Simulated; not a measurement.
# States layer by layer in 1T-PbClBr bilayer

The density of states of 1T-PbClBr bilayer, projected onto the atoms of each layer (PBE-D3(BJ), 18 × 18 k-points in the plane). Symbols along the top name the layers, the dashed line is the valence edge. The brightest or darkest 1 % of values share one colour.

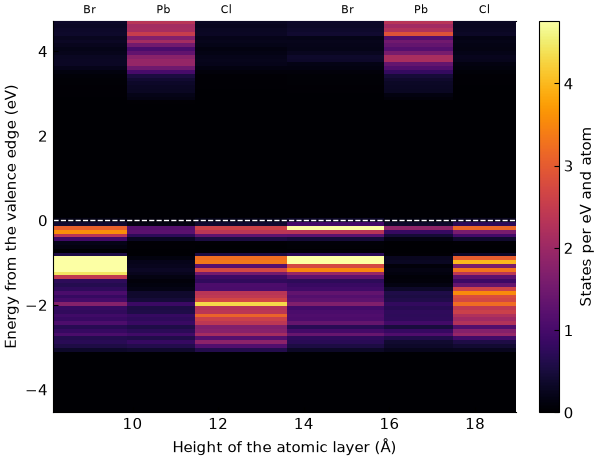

On this mesh of k-points the gap is 2.78 eV, and no layer has states in it. In the top 1 eV of the valence band the Br layer at 15.0 Å has the most states per atom (2.47 per eV), in the lowest 1 eV of the conduction band the Pb layer at 10.7 Å (0.61). Only some of the empty bands were computed, so the map stops below the last of them and may lack states near its top. Spin–orbit coupling is left out. Whether such a sheet can be made isn't tested here.

The run (SCF, bands and DOS, PBE-D3(BJ), PbBrCl, 6 atoms, k-mesh 18×18×1, cutoff 420 eV) took 20 s on 4 threads of AMD EPYC 9R14 (Zen 4), shared host.
